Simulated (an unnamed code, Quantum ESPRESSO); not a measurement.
# Ballistic transmission: B chain with one bond drawn out by 1.0 Å, part 2 of 5

Aim: the zero-bias transmission with pwcond for this junction: B chain with one bond drawn out by 1.0 Å.

Quantum ESPRESSO 7.5; plane-wave DFT, PBE, GBRV ultrasoft pseudopotentials; cross-check by the unnamed code with PAW datasets.

So far. Step 2 (Self-consistent run): The run needed 29 iterations to bring the estimated error under 1e-07 Ry; the largest force on any atom, held or free, is 3.41 eV/Å.

**3. The open system**

Level of this step: transmission by pwcond, lead and junction from one cell; plane-wave DFT, PBE, GBRV ultrasoft pseudopotentials (Quantum ESPRESSO).

prefixt takes both regions from one run: the lead from 0 to bdl, the scattering region from bdl to bds (units of alat). ikind = 1 puts the same lead on both sides. The program's T_tot counts both spins in a run without spin; the tables below give T per spin.

Input file cond.in:

```
&inputcond
  outdir = './out'
  prefixt = 'scf'
  tran_file = 'cond.dat'
  bdl = 0.6200000000
  bds = 2.6133333333
  ikind = 1
  ewind = 4.0
  epsproj = 1e-05
  nz1 = 7
  energy0 = 2.0
  denergy = -0.1
/
1
  0.00000000 0.00000000 1.00000000
41
```

Command:

```sh
> OMP_NUM_THREADS=1 mpirun -n 2 pwcond.x -in cond.in > cond.out
```

Log:

```text
[banner, memory and clock lines left out]
Program PWCOND v.7.5 starts

          URL

     ./out/scf.save/

     IMPORTANT: XC functional enforced from input :
     Exchange-correlation= PBE
                           (   1   4   3   4   0   0   0)
     Any further DFT definition will be discarded
     Please, verify this is what you really want

     negative rho (up, down):  1.281E-06 0.000E+00
     Reading collected, re-writing distributed wavefunctions

===== INPUT FILE containing all the regions =====

     GEOMETRY:

     lattice parameter (alat)  =      14.1729  a.u.
     the volume                =    7440.0388 (a.u.)^3
     the cross section         =     200.8724 (a.u.)^2
     l of the unit cell        =       2.6133 (alat)
     number of atoms/cell      =           12
     number of atomic types    =            1

     crystal axes: (cart. coord. in units of alat)
               a(1) = (  1.0000  0.0000  0.0000 )
               a(2) = (  0.0000  1.0000  0.0000 )
               a(3) = (  0.0000  0.0000  2.6133 )

   Cartesian axes

     site n.     atom                  positions (alat units)
          1        B      tau(  1)=(  0.5000  0.5000  2.6133  )
          2        B      tau(  2)=(  0.5000  0.5000  0.2067  )
          3        B      tau(  3)=(  0.5000  0.5000  0.4133  )
          4        B      tau(  4)=(  0.5000  0.5000  0.6200  )
          5        B      tau(  5)=(  0.5000  0.5000  0.8267  )
          6        B      tau(  6)=(  0.5000  0.5000  1.0333  )
          7        B      tau(  7)=(  0.5000  0.5000  1.3733  )
          8        B      tau(  8)=(  0.5000  0.5000  1.5800  )
          9        B      tau(  9)=(  0.5000  0.5000  1.7867  )
         10        B      tau( 10)=(  0.5000  0.5000  1.9933  )
         11        B      tau( 11)=(  0.5000  0.5000  2.2000  )
         12        B      tau( 12)=(  0.5000  0.5000  2.4067  )

     nr1s                      =           54
     nr2s                      =           54
     nr3s                      =          144
     nr1sx                     =           54
     nr2sx                     =           54
     nr3sx                     =          144
     nr1                       =           60
     nr2                       =           60
     nr3                       =          160
     nr1x                      =           60
     nr2x                      =           60
     nr3x                      =          160

 _______________________________
  Radii of nonlocal spheres:

     type       ibeta     ang. mom.          radius (alat units)
       B          1         0                    0.0882
       B          2         0                    0.0882
       B          3         1                    0.0882
       B          4         1                    0.0882
----- General information -----

--- T calc. with identical leads (ikind=1) ---

     nrx                       =           54
     nry                       =           54
     nz1                       =            7

     energy0               =         2.0E+00
     denergy               =        -1.0E-01
     nenergy               =         41
     ecut2d                =         3.4E+01
     ewind                 =         4.0E+00
     epsproj               =         1.0E-05

     number of k_|| points=    1
                       cryst. coord.
        k(    1) = (   0.0000000   0.0000000), wk =   1.0000000
----- Information about left/right lead -----

     nocros                   =            8
     noins                    =           16
     norb                     =           32
     norbf                    =           80
     nrz                      =           34

      iorb      type   ibeta   ang. mom.   m       position (alat)
        1        1       1        0        1   taunew(   1)=(  0.5000  0.5000  0.0000)
        2        1       2        0        1   taunew(   2)=(  0.5000  0.5000  0.0000)
        3        1       3        1        1   taunew(   3)=(  0.5000  0.5000  0.0000)
        4        1       3        1        2   taunew(   4)=(  0.5000  0.5000  0.0000)
        5        1       3        1        3   taunew(   5)=(  0.5000  0.5000  0.0000)
        6        1       4        1        1   taunew(   6)=(  0.5000  0.5000  0.0000)
        7        1       4        1        2   taunew(   7)=(  0.5000  0.5000  0.0000)
        8        1       4        1        3   taunew(   8)=(  0.5000  0.5000  0.0000)
        9        1       1        0        1   taunew(   9)=(  0.5000  0.5000  0.2067)
       10        1       2        0        1   taunew(  10)=(  0.5000  0.5000  0.2067)
       11        1       3        1        1   taunew(  11)=(  0.5000  0.5000  0.2067)
       12        1       3        1        2   taunew(  12)=(  0.5000  0.5000  0.2067)
       13        1       3        1        3   taunew(  13)=(  0.5000  0.5000  0.2067)
       14        1       4        1        1   taunew(  14)=(  0.5000  0.5000  0.2067)
       15        1       4        1        2   taunew(  15)=(  0.5000  0.5000  0.2067)
       16        1       4        1        3   taunew(  16)=(  0.5000  0.5000  0.2067)
       17        1       1        0        1   taunew(  17)=(  0.5000  0.5000  0.4133)
       18        1       2        0        1   taunew(  18)=(  0.5000  0.5000  0.4133)
       19        1       3        1        1   taunew(  19)=(  0.5000  0.5000  0.4133)
       20        1       3        1        2   taunew(  20)=(  0.5000  0.5000  0.4133)
       21        1       3        1        3   taunew(  21)=(  0.5000  0.5000  0.4133)
       22        1       4        1        1   taunew(  22)=(  0.5000  0.5000  0.4133)
       23        1       4        1        2   taunew(  23)=(  0.5000  0.5000  0.4133)
       24        1       4        1        3   taunew(  24)=(  0.5000  0.5000  0.4133)
       25        1       1        0        1   taunew(  25)=(  0.5000  0.5000  0.6200)
       26        1       2        0        1   taunew(  26)=(  0.5000  0.5000  0.6200)
       27        1       3        1        1   taunew(  27)=(  0.5000  0.5000  0.6200)
       28        1       3        1        2   taunew(  28)=(  0.5000  0.5000  0.6200)
       29        1       3        1        3   taunew(  29)=(  0.5000  0.5000  0.6200)
       30        1       4        1        1   taunew(  30)=(  0.5000  0.5000  0.6200)
       31        1       4        1        2   taunew(  31)=(  0.5000  0.5000  0.6200)
       32        1       4        1        3   taunew(  32)=(  0.5000  0.5000  0.6200)
    k slab    z(k)  z(k+1)     crossing(iorb=1,norb)
    1   0.0000 0.0182 0.0182   11111111000000000000000000000000
    2   0.0182 0.0365 0.0182   11111111000000000000000000000000
[...]
84   1.5041 1.5222 0.0181   00000000000000000000000000000000000000000000000000000000111111110000000000000000
   85   1.5222 1.5403 0.0181   00000000000000000000000000000000000000000000000000000000111111110000000000000000
   86   1.5403 1.5584 0.0181   00000000000000000000000000000000000000000000000000000000111111110000000000000000
   87   1.5584 1.5765 0.0181   00000000000000000000000000000000000000000000000000000000111111110000000000000000
   88   1.5765 1.5947 0.0181   00000000000000000000000000000000000000000000000000000000111111110000000000000000
   89   1.5947 1.6128 0.0181   00000000000000000000000000000000000000000000000000000000111111110000000000000000
   90   1.6128 1.6309 0.0181   00000000000000000000000000000000000000000000000000000000111111110000000000000000
   91   1.6309 1.6490 0.0181   00000000000000000000000000000000000000000000000000000000111111110000000000000000
   92   1.6490 1.6672 0.0181   00000000000000000000000000000000000000000000000000000000111111110000000000000000
   93   1.6672 1.6853 0.0181   00000000000000000000000000000000000000000000000000000000111111110000000000000000
   94   1.6853 1.7034 0.0181   00000000000000000000000000000000000000000000000000000000000000001111111100000000
   95   1.7034 1.7215 0.0181   00000000000000000000000000000000000000000000000000000000000000001111111100000000
   96   1.7215 1.7396 0.0181   00000000000000000000000000000000000000000000000000000000000000001111111100000000
   97   1.7396 1.7578 0.0181   00000000000000000000000000000000000000000000000000000000000000001111111100000000
   98   1.7578 1.7759 0.0181   00000000000000000000000000000000000000000000000000000000000000001111111100000000
   99   1.7759 1.7940 0.0181   00000000000000000000000000000000000000000000000000000000000000001111111100000000
  100   1.7940 1.8121 0.0181   00000000000000000000000000000000000000000000000000000000000000001111111100000000
  101   1.8121 1.8302 0.0181   00000000000000000000000000000000000000000000000000000000000000001111111100000000
  102   1.8302 1.8484 0.0181   00000000000000000000000000000000000000000000000000000000000000001111111100000000
  103   1.8484 1.8665 0.0181   00000000000000000000000000000000000000000000000000000000000000001111111100000000
  104   1.8665 1.8846 0.0181   00000000000000000000000000000000000000000000000000000000000000001111111100000000
  105   1.8846 1.9027 0.0181   00000000000000000000000000000000000000000000000000000000000000000000000000000000
  106   1.9027 1.9208 0.0181   00000000000000000000000000000000000000000000000000000000000000000000000011111111
  107   1.9208 1.9390 0.0181   00000000000000000000000000000000000000000000000000000000000000000000000011111111
  108   1.9390 1.9571 0.0181   00000000000000000000000000000000000000000000000000000000000000000000000011111111
  109   1.9571 1.9752 0.0181   00000000000000000000000000000000000000000000000000000000000000000000000011111111
  110   1.9752 1.9933 0.0181   00000000000000000000000000000000000000000000000000000000000000000000000011111111
 ngper, shell number =          545          70
 ngper, n2d =          545         107
---  E-Ef =    2.0000000  k =    0.0000000   0.0000000
---  ie =          1  ik =          1
 Nchannels of the left tip =            2
 Right moving states:
   k1(2pi/a)   k2(2pi/a)   E-Ef (eV)
  -0.3373206   0.0000004   2.0000000
  -0.3373206   0.0000004   2.0000000
 Left moving states:
   k1(2pi/a)   k2(2pi/a)   E-Ef (eV)
   0.3373206   0.0000004   2.0000000
   0.3373206   0.0000004   2.0000000

 to transmit
 Band j to band i transmissions and reflections:
    j         i     |T_ij|^2    |R_ij|^2

    1 -->     1     0.23276     0.76712
    1 -->     2     0.00000     0.00011
   Total T_j, R_j =    0.23276  0.76724

    2 -->     1     0.00000     0.00011
    2 -->     2     0.23276     0.76712
   Total T_j, R_j =    0.23276  0.76724

E-Ef(ev), T(x2 spins) =    2.0000000   0.9310581
---  E-Ef =    1.9000000  k =    0.0000000   0.0000000
---  ie =          2  ik =          1
 Nchannels of the left tip =            2
 Right moving states:
   k1(2pi/a)   k2(2pi/a)   E-Ef (eV)
  -0.3489329   0.0000004   1.9000000
  -0.3489329   0.0000004   1.9000000
 Left moving states:
   k1(2pi/a)   k2(2pi/a)   E-Ef (eV)
   0.3489328   0.0000004   1.9000000
   0.3489328   0.0000004   1.9000000

 to transmit
 Band j to band i transmissions and reflections:
    j         i     |T_ij|^2    |R_ij|^2

    1 -->     1     0.22882     0.77091
    1 -->     2     0.00000     0.00026
   Total T_j, R_j =    0.22882  0.77118

    2 -->     1     0.00000     0.00026
    2 -->     2     0.22882     0.77091
   Total T_j, R_j =    0.22882  0.77118

E-Ef(ev), T(x2 spins) =    1.9000000   0.9152866
---  E-Ef =    1.8000000  k =    0.0000000   0.0000000
---  ie =          3  ik =          1
 Nchannels of the left tip =            2
 Right moving states:
   k1(2pi/a)   k2(2pi/a)   E-Ef (eV)
  -0.3607496   0.0000004   1.8000000
  -0.3607496   0.0000004   1.8000000
 Left moving states:
   k1(2pi/a)   k2(2pi/a)   E-Ef (eV)
   0.3607496   0.0000004   1.8000000
   0.3607496   0.0000004   1.8000000

 to transmit
 Band j to band i transmissions and reflections:
    j         i     |T_ij|^2    |R_ij|^2

    1 -->     1     0.22468     0.77469
    1 -->     2     0.00000     0.00063
   Total T_j, R_j =    0.22468  0.77532

    2 -->     1     0.00000     0.00063
    2 -->     2     0.22468     0.77469
   Total T_j, R_j =    0.22468  0.77532

E-Ef(ev), T(x2 spins) =    1.8000000   0.8987185
[... further energies and points left out ...]
---  E-Ef =   -1.8000000  k =    0.0000000   0.0000000
---  ie =         39  ik =          1
 Nchannels of the left tip =            0
 Right moving states:
   k1(2pi/a)   k2(2pi/a)   E-Ef (eV)
 Left moving states:
   k1(2pi/a)   k2(2pi/a)   E-Ef (eV)

 to transmit
          E-Ef(ev), T =   -1.8000000   0.0000000
---  E-Ef =   -1.9000000  k =    0.0000000   0.0000000
---  ie =         40  ik =          1
 Nchannels of the left tip =            0
 Right moving states:
   k1(2pi/a)   k2(2pi/a)   E-Ef (eV)
 Left moving states:
   k1(2pi/a)   k2(2pi/a)   E-Ef (eV)

 to transmit
          E-Ef(ev), T =   -1.9000000   0.0000000
---  E-Ef =   -2.0000000  k =    0.0000000   0.0000000
---  ie =         41  ik =          1
 Nchannels of the left tip =            0
 Right moving states:
   k1(2pi/a)   k2(2pi/a)   E-Ef (eV)
 Left moving states:
   k1(2pi/a)   k2(2pi/a)   E-Ef (eV)

 to transmit
          E-Ef(ev), T =   -2.0000000   0.0000000
   T_tot     2.00000      0.93106E+00
   T_tot     1.90000      0.91529E+00
   T_tot     1.80000      0.89872E+00
   T_tot     1.70000      0.88235E+00
   T_tot     1.60000      0.86746E+00
   T_tot     1.50000      0.85553E+00
   T_tot     1.40000      0.84823E+00
   T_tot     1.30000      0.84745E+00
   T_tot     1.20000      0.85537E+00
   T_tot     1.10000      0.87472E+00
   T_tot     1.00000      0.90940E+00
   T_tot     0.90000      0.96642E+00
   T_tot     0.80000      0.00000E+00
   T_tot     0.70000      0.00000E+00
   T_tot     0.60000      0.11103E+01
   T_tot     0.50000      0.13040E+01
   T_tot     0.40000      0.14969E+01
   T_tot     0.30000      0.16909E+01
   T_tot     0.20000      0.18429E+01
   T_tot     0.10000      0.18882E+01
   T_tot    -0.00000      0.17868E+01
   T_tot    -0.10000      0.15669E+01
   T_tot    -0.20000      0.13032E+01
   T_tot    -0.30000      0.10595E+01
   T_tot    -0.40000      0.86500E+00
   T_tot    -0.50000      0.72207E+00
   T_tot    -0.60000      0.60764E+00
   T_tot    -0.70000      0.43410E+00
   T_tot    -0.80000      0.14763E+00
   T_tot    -0.90000      0.57453E-02
   T_tot    -1.00000      0.00000E+00
   T_tot    -1.10000      0.00000E+00
   T_tot    -1.20000      0.00000E+00
   T_tot    -1.30000      0.00000E+00
   T_tot    -1.40000      0.00000E+00
   T_tot    -1.50000      0.00000E+00
   T_tot    -1.60000      0.00000E+00
   T_tot    -1.70000      0.00000E+00
   T_tot    -1.80000      0.00000E+00
   T_tot    -1.90000      0.00000E+00
   T_tot    -2.00000      0.00000E+00

Note: The following floating-point exceptions are signalling: IEEE_UNDERFLOW_FLAG
Note: The following floating-point exceptions are signalling: IEEE_UNDERFLOW_FLAG
```

Read from the output:

| Item | Value |
| --- | --- |
| lead channels at the Fermi level, one spin | 2 |
| transmission at the Fermi level, one spin | 0.8934 |
| conductance | 0.8934 G₀ |

Per spin. Table of open channels by energy, zero at the Fermi level:

```tsv
energy (eV)	open channels
-2.00	0
-1.70	0
-1.40	0
-1.10	0
-0.80	2
-0.50	2
-0.20	2
0.00	2
0.20	2
0.50	2
0.80	0
1.10	2
1.40	2
1.70	2
2.00	2
```

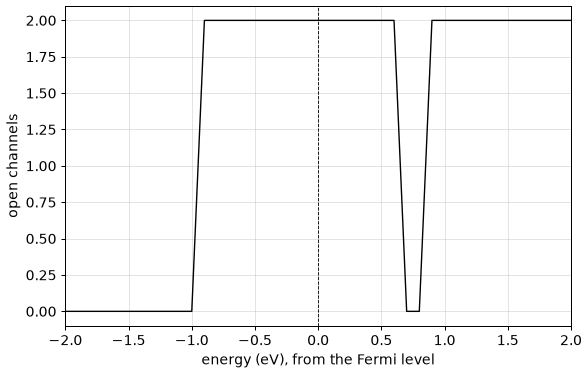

Open channels, plotted against energy.

Per spin. The transmission by energy, zero at the Fermi level:

```tsv
energy (eV)	transmission
-2.0000	0
-1.8000	0
-1.5000	0
-1.3000	0
-1.0000	0
-0.8000	0.0738
-0.5000	0.361
-0.3000	0.530
0.0000	0.893
0.1000	0.944
0.2000	0.921
0.5000	0.652
0.7000	0
0.9000	0.483
1.0000	0.455
1.2000	0.428
1.5000	0.428
1.7000	0.441
2.0000	0.466
```

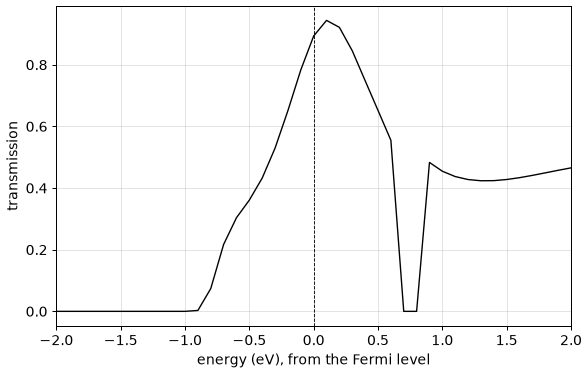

Transmission, plotted against energy.

At no point does T exceed the number of channels. That doesn't clear the run: at some energies its lead has fewer channels than the second code's.

(Continued in part 3 of 5.)

[Logs are printed without paths, hosts, clocks, repeated set-up lines and the standing remarks that a program may print on its own settings, such as how far it seeks lower states.]

[Hosts, paths, dates, database ids (printed as entryN), source tags and the programs' standing remarks are cut or masked in the printed files.]

[Maps of the electrostatic potential energy from the unnamed code leave out the sawtooth potential of an applied field or a dipole correction, so their vacuum need not be flat; planar profiles and work functions include it.]
